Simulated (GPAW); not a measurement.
# Eigenchannels: CO in line between two Sc chains

The transmission of CO in line between two Sc chains is taken apart here into eigenchannels, independent ways through the junction (PBE in GPAW, DZP basis). They are numbered by size at each energy, so that one number can stand for different waves at different energies. The atoms stand where they were built, without relaxation. Both spins are treated alike.

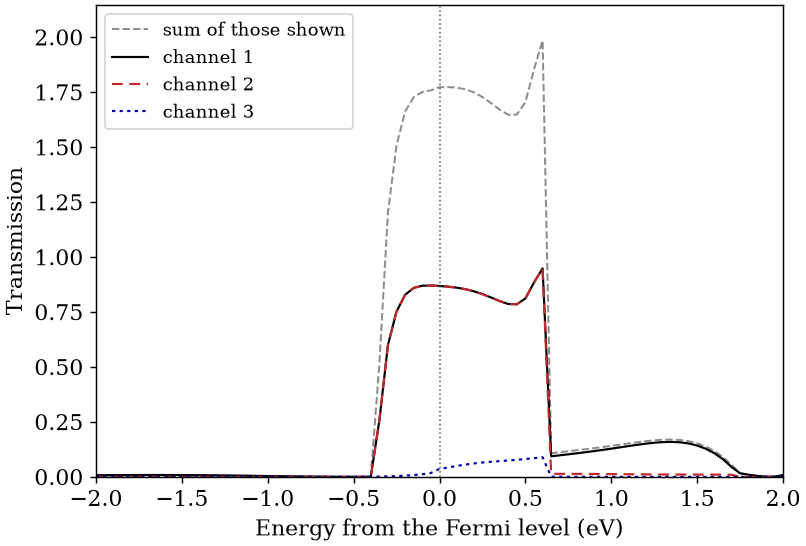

At the Fermi level channel 1, channel 2 and channel 3 pass 0.87, 0.87 and 0.04 of an electron wave for each spin. In this window channel 2 passes more than a tenth only between −0.35 and 0.60 eV. The leads are straight, evenly spaced chains, which a free chain of such atoms needn't be.

Unless a measurement is named, the values are calculated.

The run (GPAW, transmission, PBE, LCAO, Sc12CO, 14 atoms, k-mesh 1×1×2, basis dzp, transverse mesh 1×1) took 4.6 min on 2 threads of Arm Neoverse V2, shared host.
